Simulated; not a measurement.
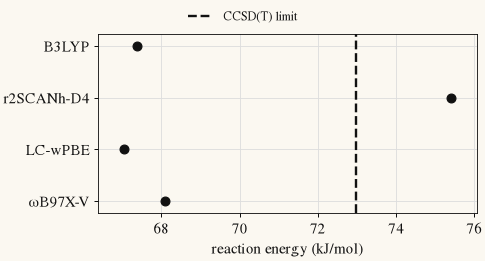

Electronic reaction energy of InSiH₅SO₂ ([OH][In]([SH])[O][SiH3]) + H₂O (O) → InSiH₅O₃ ([OH][In]([OH])[O][SiH3]) + H₂S (S) (SMILES in brackets) at several levels (functionals in def2-TZVPP unless a basis is named), isolated molecules at PBE0-D4 triple-zeta geometries, minima by their frequencies, no zero-point or thermal terms. The line is frozen-core CCSD(T) at the basis limit (MP2 extrapolated from triple and quadruple zeta, plus CCSD(T) less MP2 in a smaller set). No dispersion term is added to B3LYP and LC-wPBE. Core potentials past Kr.

> What do zero-point energy and temperature add?

Zero-point change −6.7 kJ/mol; at 298.15 K and 1 bar the CCSD(T) limit plus thermal terms gives an enthalpy of reaction of 65.5 and a free energy of 63.2 kJ/mol (harmonic PBE0-D4 modes, ideal gas).

> Which level comes closest to the line (CCSD(T) limit), and which misses most?

Closest r2SCANh-D4 (75.4 kJ/mol), against 73.0 kJ/mol; farthest LC-wPBE (67.1 kJ/mol).

Caveats: outer-core shells are correlated without core-valence functions, which makes the correlated values less sure; spin-orbit coupling is left out, and with In it can shift these values; one conformer of each flexible molecule.
